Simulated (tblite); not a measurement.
```xyz
19
charge 0, multiplicity 1
C     2.8780   -1.0076   -0.4423
C     1.8581   -0.4544    0.1850
C     0.5105   -0.2055   -0.4367
C     0.2528    1.2743   -0.4688
C    -0.8166    1.8944   -0.0066
S    -2.2429    1.1029    0.7854
O    -3.4139    1.7337    0.1723
C    -1.9660   -0.5207   -0.0651
C    -0.5744   -0.9811    0.3189
H     2.8075   -1.3287   -1.4691
H     3.8274   -1.1654    0.0403
H     1.9494   -0.1366    1.2154
H     0.5413   -0.5531   -1.4777
H     1.0432    1.8490   -0.9387
H    -0.9417    2.9635   -0.0776
H    -2.7350   -1.2006    0.2992
H    -2.0902   -0.3756   -1.1366
H    -0.4449   -0.8314    1.3941
H    -0.4526   -2.0478    0.1163
```

Work out the structure from the coordinates.

It has 19 atoms: 7 carbon, 10 hydrogen, 1 oxygen and 1 sulfur (C7H10OS). SMILES: `C=C[C@@H]1C=C[S@@](=O)CC1`. Independent rings (smallest set): 1 of 6 members. Among its groups: alkene, sulfoxide. The point group is C1. Coordination: 4 C trigonal planar; 3 C tetrahedral; 1 S trigonal pyramidal.

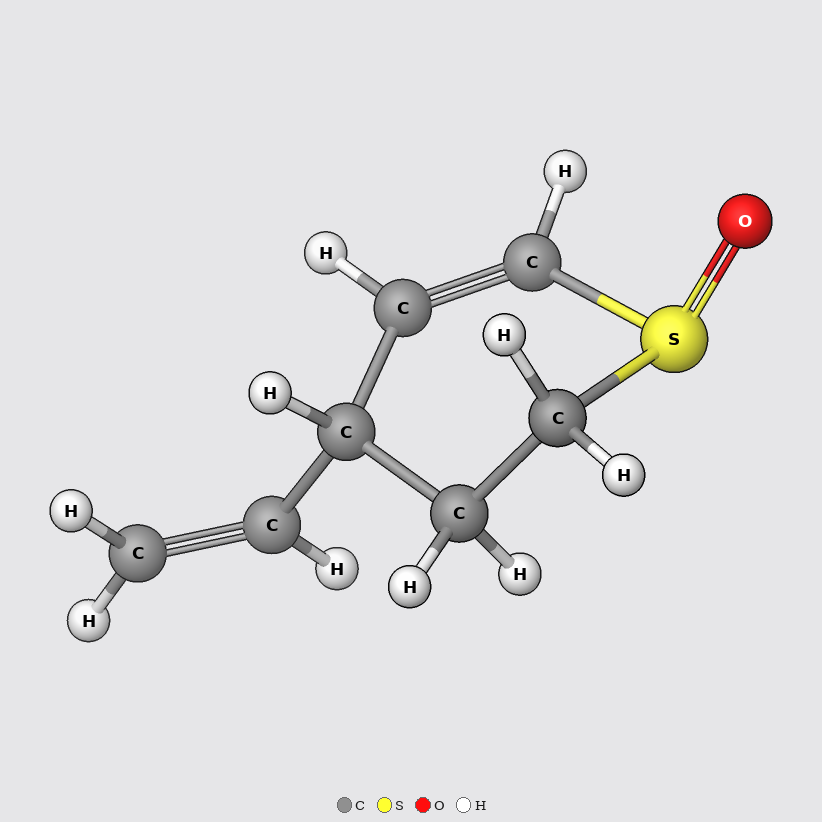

Source: calculation with tblite.

Timing: the GFN2-xTB harmonic vibrations run behind this (19 atoms in its input) took 1.2 s on one thread of Arm Neoverse N1, with a peak memory of 0.18 GiB. The host was shared, so the time is rough.
